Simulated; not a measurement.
AlH5O: molecular dynamics (part 4 of 5)

The same run, continued: AlH5O, SMILES [OH2+][AlH3-]; RKS PBE/def2-SVP. It belongs to a series of runs on one base structure; here: dynamics from the last frame of an earlier run.

Geometry of the input (Å):
```
O  -0.1165  -1.1022  -0.1408
Al 0.1479  0.8237  -0.1606
H  -1.0636  -1.4339  -0.1978
H  0.2559  -1.6015  0.6036
H  -0.0309  1.2882  -1.6736
H  -1.2184  1.2224  0.6806
H  1.4641  0.7890  0.7906
```

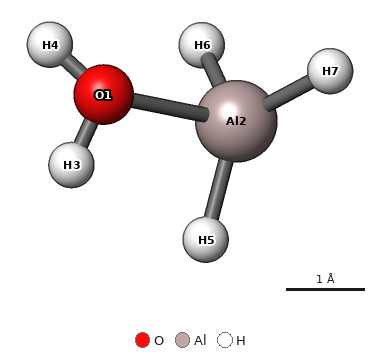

Fig. 1: The geometry at step 102 of the log (ball-and-stick view, seen at a tilt; atoms are numbered from 1 in the order of the input).

## Trajectory as extended XYZ, continued
```
7
Properties=species:S:1:pos:R:3:forces:R:3 step=75 time_fs=37.5 energy=-8715.02168 temperature=264.7
O    -0.1286   -1.2243   -0.1262    0.3913   0.3240   2.1034
Al    0.1570    0.9000   -0.1383   -0.4349  -0.0840  -0.1094
H    -0.5690   -1.6708   -0.8472   -0.5691  -0.3744  -0.7524
H    -0.3599   -1.7040    0.7259    0.2458   0.5558  -1.1630
H    -0.3255    0.9947   -1.6808    0.3961  -0.0868  -0.1114
H    -1.0587    1.5573    0.7225    0.1891  -0.2597   0.2228
H     1.6687    0.9795    0.4568   -0.2183  -0.0750  -0.1899
7
Properties=species:S:1:pos:R:3:forces:R:3 step=77 time_fs=38.5 energy=-8715.01148 temperature=249.4
O    -0.1283   -1.2275   -0.1239    0.5274   0.4498   2.2952
Al    0.1584    0.9021   -0.1395   -0.4891  -0.1015  -0.1620
H    -0.5639   -1.6555   -0.8496   -0.7388  -0.5208  -1.1366
H    -0.3840   -1.7229    0.7090    0.2864   0.5884  -0.9999
H    -0.3481    0.9899   -1.6879    0.4593  -0.0959   0.0152
H    -1.0510    1.5493    0.7314    0.1522  -0.2360   0.2221
H     1.6630    0.9923    0.4706   -0.1975  -0.0840  -0.2341
7
Properties=species:S:1:pos:R:3:forces:R:3 step=79 time_fs=39.5 energy=-8715.02805 temperature=274.0
O    -0.1278   -1.2304   -0.1203    0.4015   0.4251   1.4382
Al    0.1596    0.9041   -0.1408   -0.5475  -0.1285  -0.2092
H    -0.5656   -1.6449   -0.8624   -0.5082  -0.2746  -0.8600
H    -0.4055   -1.7362    0.6828    0.1893   0.3739  -0.4481
H    -0.3664    0.9842   -1.6949    0.5106  -0.0985   0.1242
H    -1.0419    1.5390    0.7425    0.1056  -0.2070   0.2203
H     1.6554    1.0044    0.4822   -0.1514  -0.0903  -0.2655
7
Properties=species:S:1:pos:R:3:forces:R:3 step=80 time_fs=40.0 energy=-8715.03579 temperature=285.5
O    -0.1275   -1.2318   -0.1182    0.2815   0.3950   0.7203
Al    0.1601    0.9051   -0.1415   -0.5774  -0.1456  -0.2272
H    -0.5685   -1.6408   -0.8721   -0.2849  -0.0576  -0.5309
H    -0.4155   -1.7414    0.6677    0.0901   0.1890  -0.0733
H    -0.3737    0.9810   -1.6980    0.5303  -0.0974   0.1690
H    -1.0369    1.5332    0.7488    0.0799  -0.1913   0.2185
H     1.6510    1.0101    0.4870   -0.1197  -0.0921  -0.2764
7
Properties=species:S:1:pos:R:3:forces:R:3 step=82 time_fs=41.0 energy=-8715.02823 temperature=274.1
O    -0.1266   -1.2344   -0.1136    0.0566   0.3786  -0.8114
Al    0.1610    0.9070   -0.1428   -0.6365  -0.1858  -0.2460
H    -0.5757   -1.6325   -0.8945    0.1974   0.3795   0.2180
H    -0.4351   -1.7510    0.6379   -0.1588  -0.2295   0.6817
H    -0.3845    0.9739   -1.7029    0.5561  -0.0908   0.2347
H    -1.0264    1.5200    0.7630    0.0272  -0.1589   0.2118
H     1.6415    1.0208    0.4947   -0.0421  -0.0931  -0.2888
7
Properties=species:S:1:pos:R:3:forces:R:3 step=84 time_fs=42.0 energy=-8715.00371 temperature=237.2
O    -0.1258   -1.2367   -0.1096   -0.1121   0.3452  -1.8170
Al    0.1616    0.9089   -0.1443   -0.6914  -0.2316  -0.2344
H    -0.5810   -1.6207   -0.9150    0.5454   0.6581   0.7764
H    -0.4561   -1.7626    0.6144   -0.3298  -0.4743   1.1005
H    -0.3900    0.9659   -1.7056    0.5621  -0.0796   0.2659
H    -1.0156    1.5054    0.7792   -0.0229  -0.1275   0.1990
H     1.6315    1.0307    0.4996    0.0488  -0.0903  -0.2902
7
Properties=species:S:1:pos:R:3:forces:R:3 step=86 time_fs=43.0 energy=-8715.00068 temperature=232.6
O    -0.1250   -1.2389   -0.1066   -0.2917   0.1398  -1.8769
Al    0.1620    0.9106   -0.1458   -0.7370  -0.2785  -0.1847
H    -0.5813   -1.6026   -0.9282    0.6644   0.7151   0.9682
H    -0.4802   -1.7785    0.6011   -0.2622  -0.3275   0.9386
H    -0.3901    0.9572   -1.7058    0.5473  -0.0655   0.2607
H    -1.0051    1.4895    0.7973   -0.0652  -0.0997   0.1775
H     1.6221    1.0397    0.5018    0.1445  -0.0837  -0.2835
7
Properties=species:S:1:pos:R:3:forces:R:3 step=87 time_fs=43.5 energy=-8715.00957 temperature=245.9
O    -0.1246   -1.2399   -0.1055   -0.3828  -0.0178  -1.5781
Al    0.1621    0.9115   -0.1466   -0.7541  -0.3011  -0.1435
H    -0.5791   -1.5910   -0.9314    0.6327   0.6648   0.9120
H    -0.4933   -1.7878    0.5980   -0.1369  -0.1211   0.6803
H    -0.3882    0.9526   -1.7049    0.5322  -0.0578   0.2446
H    -1.0000    1.4812    0.8070   -0.0821  -0.0876   0.1629
H     1.6178    1.0439    0.5018    0.1909  -0.0793  -0.2781
7
Properties=species:S:1:pos:R:3:forces:R:3 step=89 time_fs=44.5 energy=-8715.02998 temperature=276.8
O    -0.1241   -1.2420   -0.1040   -0.4810  -0.3019  -0.5736
Al    0.1621    0.9131   -0.1483   -0.7721  -0.3425  -0.0263
H    -0.5704   -1.5633   -0.9316    0.4001   0.4368   0.5055
H    -0.5200   -1.8066    0.5959    0.1970   0.3867   0.0495
H    -0.3806    0.9430   -1.7015    0.4873  -0.0423   0.1861
H    -0.9906    1.4640    0.8275   -0.1057  -0.0682   0.1248
H     1.6108    1.0517    0.5000    0.2744  -0.0687  -0.2661
7
Properties=species:S:1:pos:R:3:forces:R:3 step=91 time_fs=45.5 energy=-8715.03336 temperature=282.2
O    -0.1239   -1.2443   -0.1028   -0.3758  -0.3928   0.6024
Al    0.1618    0.9146   -0.1499   -0.7622  -0.3768   0.1364
H    -0.5579   -1.5315   -0.9272    0.0046   0.1121  -0.1970
H    -0.5449   -1.8218    0.5944    0.4866   0.7965  -0.4573
H    -0.3684    0.9329   -1.6963    0.4247  -0.0271   0.0962
H    -0.9821    1.4462    0.8492   -0.1147  -0.0551   0.0749
H     1.6063    1.0589    0.4955    0.3369  -0.0568  -0.2556
7
Properties=species:S:1:pos:R:3:forces:R:3 step=92 time_fs=46.0 energy=-8715.02888 temperature=275.6
O    -0.1239   -1.2455   -0.1021   -0.2547  -0.3557   1.1117
Al    0.1616    0.9153   -0.1507   -0.7452  -0.3911   0.2331
H    -0.5515   -1.5150   -0.9252   -0.2050  -0.0446  -0.5738
H    -0.5557   -1.8267    0.5922    0.5736   0.9125  -0.6061
H    -0.3607    0.9278   -1.6933    0.3877  -0.0198   0.0413
H    -0.9782    1.4370    0.8604   -0.1141  -0.0505   0.0459
H     1.6053    1.0622    0.4924    0.3576  -0.0508  -0.2519
7
Properties=species:S:1:pos:R:3:forces:R:3 step=94 time_fs=47.0 energy=-8715.02466 temperature=269.7
O    -0.1239   -1.2481   -0.1002    0.0169  -0.1726   1.6476
Al    0.1609    0.9166   -0.1522   -0.6856  -0.4146   0.4494
H    -0.5404   -1.4826   -0.9262   -0.4966  -0.2509  -1.0902
H    -0.5732   -1.8300    0.5835    0.5895   0.9274  -0.6569
H    -0.3426    0.9175   -1.6872    0.3057  -0.0059  -0.0823
H    -0.9714    1.4184    0.8830   -0.1040  -0.0442  -0.0186
H     1.6058    1.0686    0.4843    0.3741  -0.0393  -0.2490
7
Properties=species:S:1:pos:R:3:forces:R:3 step=96 time_fs=48.0 energy=-8715.04257 temperature=296.8
O    -0.1240   -1.2508   -0.0974    0.2069   0.1088   1.2282
Al    0.1600    0.9177   -0.1536   -0.5940  -0.4335   0.6808
H    -0.5338   -1.4525   -0.9372   -0.4711  -0.2623  -0.9754
H    -0.5852   -1.8245    0.5686    0.3697   0.6489  -0.3800
H    -0.3216    0.9070   -1.6818    0.2180   0.0065  -0.2125
H    -0.9655    1.3993    0.9053   -0.0855  -0.0391  -0.0887
H     1.6099    1.0746    0.4739    0.3560  -0.0291  -0.2524
7
Properties=species:S:1:pos:R:3:forces:R:3 step=97 time_fs=48.5 energy=-8715.05443 temperature=314.6
O    -0.1240   -1.2521   -0.0956    0.2740   0.2934   0.6740
Al    0.1595    0.9182   -0.1542   -0.5379  -0.4425   0.7945
H    -0.5323   -1.4384   -0.9464   -0.3448  -0.2165  -0.6768
H    -0.5897   -1.8193    0.5596    0.1746   0.4144  -0.1370
H    -0.3103    0.9019   -1.6799    0.1743   0.0120  -0.2744
H    -0.9629    1.3897    0.9163   -0.0745  -0.0362  -0.1243
H     1.6132    1.0775    0.4677    0.3344  -0.0246  -0.2559
7
Properties=species:S:1:pos:R:3:forces:R:3 step=99 time_fs=49.5 energy=-8715.05908 temperature=321.5
O    -0.1238   -1.2546   -0.0920    0.4190   0.7400  -0.7514
Al    0.1582    0.9192   -0.1552   -0.4107  -0.4608   0.9993
H    -0.5313   -1.4116   -0.9686    0.0007  -0.1118   0.1460
H    -0.5980   -1.8064    0.5413   -0.3184  -0.1433   0.4434
H    -0.2865    0.8916   -1.6780    0.0915   0.0212  -0.3788
H    -0.9581    1.3701    0.9371   -0.0518  -0.0283  -0.1935
H     1.6222    1.0832    0.4536    0.2697  -0.0171  -0.2650
7
Properties=species:S:1:pos:R:3:forces:R:3 step=101 time_fs=50.5 energy=-8715.03711 temperature=288.6
O    -0.1234   -1.2567   -0.0888    0.5483   1.1115  -1.9248
Al    0.1569    0.9199   -0.1558   -0.2715  -0.4809   1.1500
H    -0.5304   -1.3859   -0.9896    0.2875  -0.0671   0.8760
H    -0.6093   -1.7949    0.5271   -0.7355  -0.5646   0.8670
H    -0.2618    0.8815   -1.6797    0.0201   0.0285  -0.4398
H    -0.9539    1.3502    0.9561   -0.0320  -0.0162  -0.2551
H     1.6338    1.0886    0.4370    0.1832  -0.0112  -0.2732
7
Properties=species:S:1:pos:R:3:forces:R:3 step=102 time_fs=51.0 energy=-8715.02812 temperature=275.1
O    -0.1231   -1.2575   -0.0875    0.5502   1.1753  -2.2092
Al    0.1561    0.9202   -0.1560   -0.2004  -0.4915   1.1971
H    -0.5291   -1.3733   -0.9973    0.3685  -0.0748   1.1083
H    -0.6174   -1.7909    0.5229   -0.8185  -0.6236   0.9095
H    -0.2493    0.8765   -1.6821   -0.0101   0.0316  -0.4487
H    -0.9519    1.3402    0.9648   -0.0245  -0.0083  -0.2814
H     1.6402    1.0913    0.4277    0.1348  -0.0087  -0.2756
7
Properties=species:S:1:pos:R:3:forces:R:3 step=104 time_fs=52.0 energy=-8715.03250 temperature=281.5
O    -0.1222   -1.2585   -0.0861    0.3614   0.9895  -2.0422
Al    0.1546    0.9207   -0.1560   -0.0597  -0.5129   1.2256
H    -0.5237   -1.3488   -1.0045    0.3827  -0.1365   1.2321
H    -0.6393   -1.7873    0.5209   -0.6439  -0.3847   0.5992
H    -0.2246    0.8669   -1.6901   -0.0589   0.0377  -0.4182
H    -0.9481    1.3202    0.9800   -0.0160   0.0113  -0.3221
H     1.6541    1.0966    0.4071    0.0344  -0.0046  -0.2743
7
Properties=species:S:1:pos:R:3:forces:R:3 step=106 time_fs=53.0 energy=-8715.05110 temperature=309.4
O    -0.1211   -1.2590   -0.0859    0.0439   0.5538  -1.1095
Al    0.1531    0.9210   -0.1555    0.0761  -0.5335   1.1640
H    -0.5147   -1.3255   -1.0001    0.2083  -0.2307   0.8925
H    -0.6672   -1.7872    0.5244   -0.1528   0.1316  -0.0141
H    -0.2003    0.8576   -1.7021   -0.0945   0.0445  -0.3258
H    -0.9445    1.3002    0.9921   -0.0179   0.0355  -0.3445
H     1.6682    1.1019    0.3839   -0.0631  -0.0012  -0.2627
7
Properties=species:S:1:pos:R:3:forces:R:3 step=107 time_fs=53.5 energy=-8715.05477 temperature=314.9
O    -0.1205   -1.2591   -0.0861   -0.0809   0.3353  -0.4934
Al    0.1524    0.9211   -0.1552    0.1416  -0.5434   1.1019
H    -0.5094   -1.3147   -0.9945    0.0622  -0.2785   0.5686
H    -0.6821   -1.7870    0.5265    0.1172   0.3889  -0.3160
H    -0.1885    0.8531   -1.7094   -0.1088   0.0484  -0.2604
H    -0.9427    1.2904    0.9969   -0.0232   0.0488  -0.3482
H     1.6751    1.1046    0.3713   -0.1081   0.0004  -0.2524
7
Properties=species:S:1:pos:R:3:forces:R:3 step=109 time_fs=54.5 energy=-8715.04268 temperature=296.6
O    -0.1194   -1.2591   -0.0866   -0.1642   0.0198   0.7458
Al    0.1509    0.9211   -0.1541    0.2669  -0.5632   0.9264
H    -0.4986   -1.2951   -0.9801   -0.2886  -0.3522  -0.2601
H    -0.7103   -1.7834    0.5278    0.5486   0.7575  -0.7444
H    -0.1658    0.8445   -1.7255   -0.1343   0.0571  -0.1044
H    -0.9393    1.2711    1.0041   -0.0423   0.0773  -0.3406
H     1.6881    1.1098    0.3444   -0.1861   0.0036  -0.2226
7
Properties=species:S:1:pos:R:3:forces:R:3 step=111 time_fs=55.5 energy=-8715.02198 temperature=265.4
O    -0.1184   -1.2592   -0.0866   -0.0595  -0.0814   1.5715
Al    0.1495    0.9209   -0.1527    0.3822  -0.5853   0.7017
H    -0.4906   -1.2788   -0.9681   -0.5712  -0.3749  -0.9922
H    -0.7335   -1.7726    0.5221    0.7242   0.8598  -0.8505
H    -0.1443    0.8364   -1.7427   -0.1597   0.0668   0.0644
H    -0.9364    1.2525    1.0080   -0.0720   0.1074  -0.3140
H     1.6993    1.1151    0.3154   -0.2439   0.0076  -0.1810
7
Properties=species:S:1:pos:R:3:forces:R:3 step=112 time_fs=56.0 energy=-8715.01855 temperature=260.2
O    -0.1179   -1.2592   -0.0863    0.0214  -0.0476   1.6724
Al    0.1489    0.9207   -0.1520    0.4347  -0.5982   0.5788
H    -0.4885   -1.2720   -0.9653   -0.6237  -0.3659  -1.1714
H    -0.7425   -1.7641    0.5163    0.6953   0.8073  -0.7754
H    -0.1341    0.8326   -1.7511   -0.1735   0.0718   0.1462
H    -0.9352    1.2436    1.0088   -0.0902   0.1227  -0.2944
H     1.7040    1.1178    0.3003   -0.2639   0.0100  -0.1561
7
Properties=species:S:1:pos:R:3:forces:R:3 step=114 time_fs=57.0 energy=-8715.02986 temperature=277.0
O    -0.1169   -1.2593   -0.0850    0.1912   0.1818   1.1222
Al    0.1478    0.9202   -0.1502    0.5262  -0.6289   0.3265
H    -0.4887   -1.2610   -0.9681   -0.4909  -0.3225  -1.0043
H    -0.7559   -1.7417    0.4994    0.3940   0.5189  -0.3919
H    -0.1150    0.8255   -1.7668   -0.2046   0.0815   0.2922
H    -0.9334    1.2267    1.0083   -0.1310   0.1531  -0.2453
H     1.7116    1.1232    0.2688   -0.2849   0.0161  -0.0993
7
Properties=species:S:1:pos:R:3:forces:R:3 step=116 time_fs=58.0 energy=-8715.03755 temperature=288.2
O    -0.1158   -1.2593   -0.0830    0.3960   0.5613  -0.1394
Al    0.1468    0.9195   -0.1484    0.5949  -0.6649   0.0828
H    -0.4935   -1.2531   -0.9802   -0.1291  -0.2695  -0.3246
H    -0.7656   -1.7144    0.4789   -0.1679   0.0767   0.1994
H    -0.0979    0.8192   -1.7796   -0.2401   0.0901   0.4041
H    -0.9329    1.2112    1.0056   -0.1740   0.1820  -0.1873
H     1.7164    1.1288    0.2365   -0.2798   0.0243  -0.0349
7
Properties=species:S:1:pos:R:3:forces:R:3 step=117 time_fs=58.5 energy=-8715.03029 temperature=277.2
O    -0.1151   -1.2591   -0.0820    0.5043   0.7497  -0.8189
Al    0.1464    0.9190   -0.1475    0.6191  -0.6834  -0.0302
H    -0.4965   -1.2501   -0.9879    0.0734  -0.2446   0.0638
H    -0.7707   -1.7002    0.4690   -0.4756  -0.1398   0.4978
H    -0.0901    0.8164   -1.7847   -0.2590   0.0936   0.4449
H    -0.9333    1.2041    1.0035   -0.1945   0.1953  -0.1570
H     1.7178    1.1317    0.2201   -0.2677   0.0291  -0.0005
7
Properties=species:S:1:pos:R:3:forces:R:3 step=119 time_fs=59.5 energy=-8715.00342 temperature=236.7
O    -0.1136   -1.2585   -0.0804    0.5895   0.9577  -1.8168
Al    0.1458    0.9179   -0.1456    0.6443  -0.7170  -0.2294
H    -0.5017   -1.2459   -1.0019    0.4103  -0.2009   0.6905
H    -0.7850   -1.6733    0.4533   -0.8907  -0.3974   0.8876
H    -0.0766    0.8114   -1.7915   -0.2980   0.0991   0.4944
H    -0.9354    1.1914    0.9982   -0.2296   0.2183  -0.0978
H     1.7188    1.1377    0.1875   -0.2257   0.0402   0.0715
7
Properties=species:S:1:pos:R:3:forces:R:3 step=121 time_fs=60.5 energy=-8714.99240 temperature=219.7
O    -0.1118   -1.2573   -0.0799    0.2934   0.8183  -1.9971
Al    0.1454    0.9166   -0.1439    0.6369  -0.7400  -0.3825
H    -0.5031   -1.2436   -1.0096    0.5837  -0.1669   0.9600
H    -0.8074   -1.6499    0.4458   -0.7624  -0.3018   0.8187
H    -0.0659    0.8073   -1.7936   -0.3364   0.1025   0.5016
H    -0.9397    1.1807    0.9920   -0.2513   0.2352  -0.0464
H     1.7176    1.1441    0.1556   -0.1638   0.0526   0.1457
7
Properties=species:S:1:pos:R:3:forces:R:3 step=122 time_fs=61.0 energy=-8714.99634 temperature=225.4
O    -0.1107   -1.2565   -0.0801    0.0090   0.6441  -1.7799
Al    0.1452    0.9158   -0.1430    0.6212  -0.7455  -0.4388
H    -0.5017   -1.2431   -1.0100    0.6000  -0.1540   0.9421
H    -0.8215   -1.6393    0.4451   -0.4926  -0.1477   0.6294
H    -0.0617    0.8057   -1.7929   -0.3548   0.1033   0.4900
H    -0.9428    1.1762    0.9887   -0.2554   0.2408  -0.0255
H     1.7164    1.1474    0.1401   -0.1274   0.0590   0.1827
7
Properties=species:S:1:pos:R:3:forces:R:3 step=124 time_fs=62.0 energy=-8715.00690 temperature=241.1
O    -0.1088   -1.2547   -0.0812   -0.6148   0.2477  -0.9300
Al    0.1452    0.9141   -0.1415    0.5682  -0.7427  -0.5069
H    -0.4948   -1.2431   -1.0045    0.4973  -0.1367   0.6122
H    -0.8525   -1.6190    0.4477    0.2345   0.2125   0.1292
H    -0.0560    0.8031   -1.7880   -0.3890   0.1027   0.4378
H    -0.9507    1.1689    0.9820   -0.2474   0.2453   0.0035
H     1.7131    1.1546    0.1105   -0.0487   0.0712   0.2542
7
Properties=species:S:1:pos:R:3:forces:R:3 step=126 time_fs=63.0 energy=-8715.00302 temperature=235.3
O    -0.1072   -1.2527   -0.0829   -1.0182  -0.0385   0.1642
Al    0.1453    0.9121   -0.1401    0.4928  -0.7219  -0.5150
H    -0.4832   -1.2445   -0.9933    0.2513  -0.1303  -0.0350
H    -0.8812   -1.5966    0.4516    0.8809   0.4702  -0.2974
H    -0.0540    0.8015   -1.7788   -0.4192   0.0990   0.3496
H    -0.9610    1.1640    0.9753   -0.2168   0.2400   0.0141
H     1.7094    1.1624    0.0834    0.0291   0.0816   0.3195
7
Properties=species:S:1:pos:R:3:forces:R:3 step=127 time_fs=63.5 energy=-8714.99608 temperature=224.8
O    -0.1066   -1.2517   -0.0838   -1.0854  -0.1100   0.6897
Al    0.1454    0.9109   -0.1395    0.4499  -0.7056  -0.4977
H    -0.4764   -1.2456   -0.9874    0.1035  -0.1308  -0.4146
H    -0.8928   -1.5839    0.4527    1.0933   0.5313  -0.4321
H    -0.0545    0.8011   -1.7730   -0.4326   0.0959   0.2932
H    -0.9669    1.1624    0.9720   -0.1933   0.2338   0.0128
H     1.7075    1.1666    0.0709    0.0645   0.0855   0.3487
7
Properties=species:S:1:pos:R:3:forces:R:3 step=129 time_fs=64.5 energy=-8714.98671 temperature=210.9
O    -0.1059   -1.2498   -0.0851   -0.9801  -0.1085   1.4375
Al    0.1458    0.9086   -0.1384    0.3608  -0.6641  -0.4268
H    -0.4623   -1.2488   -0.9795   -0.1441  -0.1370  -1.0559
H    -0.9078   -1.5545    0.4516    1.2295   0.5171  -0.5122
H    -0.0586    0.8009   -1.7593   -0.4553   0.0879   0.1600
H    -0.9802    1.1609    0.9655   -0.1323   0.2146  -0.0009
H     1.7045    1.1757    0.0486    0.1217   0.0899   0.3983
```

The PBE/def2-SVP dynamics run behind this (7 atoms in its input) took 2.6 min of wall time on one thread of Arm Neoverse V2, with a peak memory of 0.092 GiB. The command was `dft run input.yaml --threads 1 --pin off --max-ram 2048MiB --backend cpu --events-out ev --progress --plain --runs-dir out`. The host was shared with other jobs. The program was a development build.
